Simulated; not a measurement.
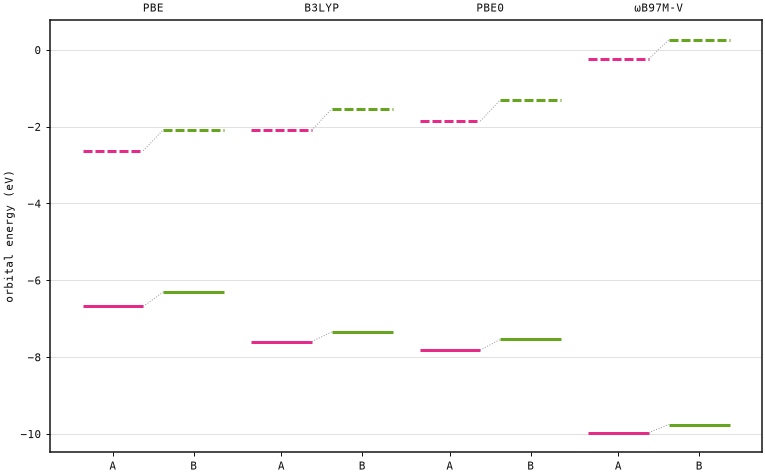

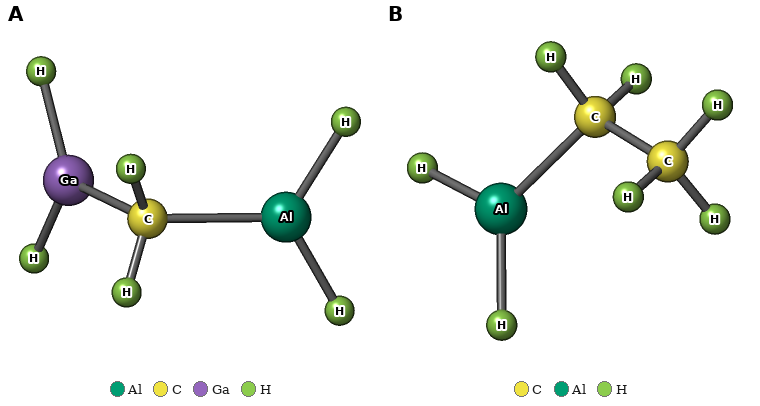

One change: A, CH₆AlGa (SMILES [AlH2][CH2][GaH2]), becomes B, C₂H₇Al (SMILES C[CH2][AlH2]). GaH₂ on C is replaced by CH₃. HOMO (solid) and LUMO (dashed) computed in def2-TZVPP at PBE0-D4/def2-TZVP geometries, both minima by their frequencies, gas phase. Empty levels above zero depend strongly on the basis.

**What does the change do to HOMO and LUMO?**

PBE: the HOMO rises by 0.38 eV, the LUMO rises by 0.55 eV, and the separation goes from 4.05 to 4.22 eV. B3LYP: the HOMO rises by 0.25 eV, the LUMO rises by 0.56 eV, and the separation goes from 5.50 to 5.81 eV. PBE0: the HOMO rises by 0.28 eV, the LUMO rises by 0.56 eV, and the separation goes from 5.96 to 6.24 eV. ωB97M-V: the HOMO rises by 0.21 eV, the LUMO rises by 0.50 eV, and the separation goes from 9.73 to 10.02 eV.

**Do the functionals agree on the effect?**

They agree on the direction for both levels; the HOMO shift lies between 0.21 and 0.38 eV and the LUMO shift between 0.50 and 0.56 eV, while the separations themselves differ by up to 5.8 eV between functionals.
